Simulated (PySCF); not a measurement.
**C5H2BrClOS: density, localisation and related maps**

The calculation's input:

```
{"job": {"kind": "uv", "xc": "CAM-B3LYP", "basis": "def2-SVPD", "nstates": 8, "ntriplets": 3}, "charge": 0, "multiplicity": 1}
O      2.829020     0.634736     0.247913
C      2.084759    -0.258730    -0.001922
Cl     2.720856    -1.876466    -0.391711
C      0.648074    -0.229561    -0.040245
S     -0.303757    -1.624041    -0.426178
C     -1.748759    -0.729624    -0.245106
C     -1.534408     0.572161     0.094669
C     -0.163024     0.863282     0.212707
Br     0.475017     2.563682     0.667186
H     -2.693775    -1.212691    -0.398483
H     -2.308578     1.299921     0.255206
```

Run with:

```sh
OMP_NUM_THREADS=1 python probes_run.py task.json out
```

Geometry: GFN2-xTB.

Method: CAM-B3LYP/def2-SVPD, SCF density, gas phase (PySCF).

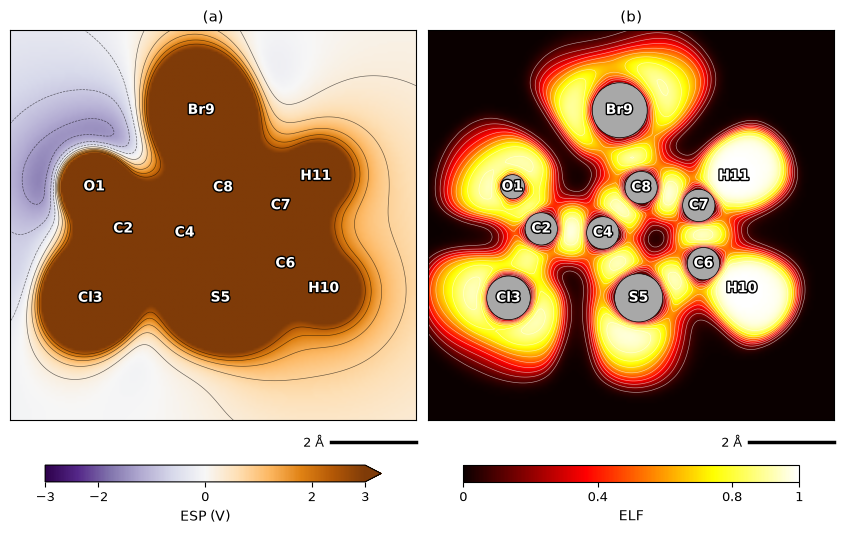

Figure 1. (a) electrostatic potential; (b) ELF on the molecular plane. Grey discs cover the atomic cores in the ELF map.

Interpret the plot.

Atoms in the plane: O, C, Cl, S, Br and H.
C–O (1.19 Å): the ELF peaks at about 0.85 between the atoms; a multiple bond.
C–C (1.36 Å): the ELF peaks at about 0.95 between the atoms; localised, covalent bonding.
C–S (1.71 Å): the ELF peaks at about 0.95 between the atoms, as expected for localised, covalent bonding.
C–Cl (1.78 Å): the ELF peaks at about 0.90 between the atoms, as expected for a covalent bond.
C–Br (1.87 Å): the ELF peaks at about 0.90 between the atoms, as expected for a covalent bond.
The ELF also peaks beside S5, Cl3, O1 and Br9, away from the bonds: lone-pair regions.
In this plane, outside the dense part of the molecule, the potential is most negative (−1.6 V) near O1.

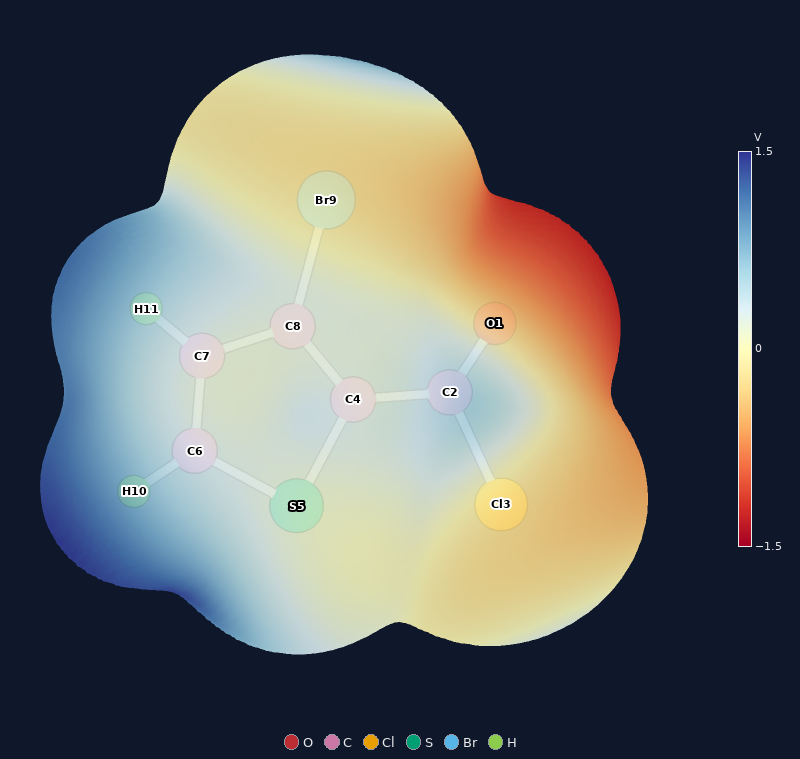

Figure 2. The molecular electrostatic potential painted on the density surface at 0.001 e/bohr³, seen at a tilt; red is negative and blue positive.

Where is the surface potential most negative and most positive?

The most negative region (about −1.3 V) lies over O1, the most positive (about +1.4 V) over S5, C6 and H10. Cl3 shows a σ-hole: about +0.3 V at the tip opposite its bond, against about −0.4 V on its flanks. Br9 shows a σ-hole: about +0.8 V at the tip opposite its bond, against about −0.4 V on its flanks. O1 is a likely acceptor of a hydrogen bond.

What dipole moment does the calculation give?

Its dipole moment is 4.37 D.

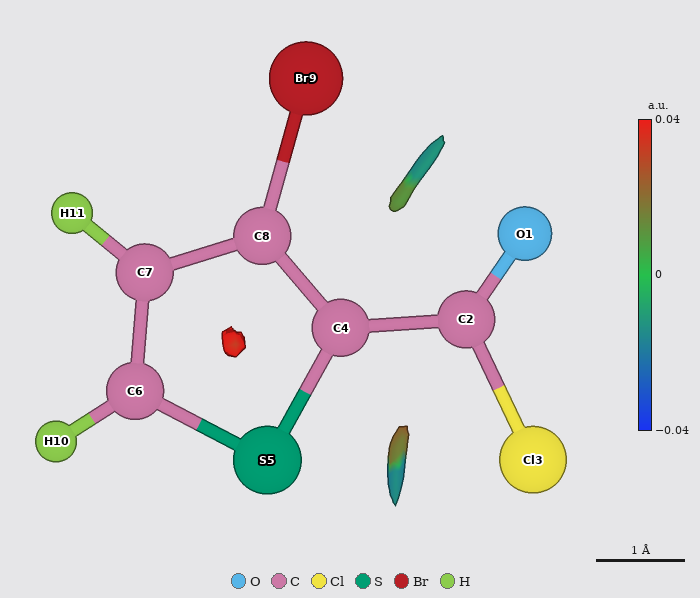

Figure 3. Non-covalent interaction (NCI) plot: the surface where the reduced density gradient is 0.4, for densities under 0.05 a.u., coloured by sign(λ₂)ρ; seen across its widest extent.

Identify the weak interactions.

Between Cl3 and C2 on one side and S5 and C4 on the other: a weak contact, attractive (blue-green) on one side and crowded (olive to red) on the other; between Br9 on one side and O1 and C2 on the other: a weak contact, attractive (blue-green) on one side and crowded (olive to red) on the other; inside the ring or cage of C4, S5, C6, C7 and C8: steric crowding (red).

Cost: the TDDFT CAM-B3LYP/def2-SVPD run behind this (11 atoms in its input) took 2.9 min of wall time on one thread (processor not recorded).
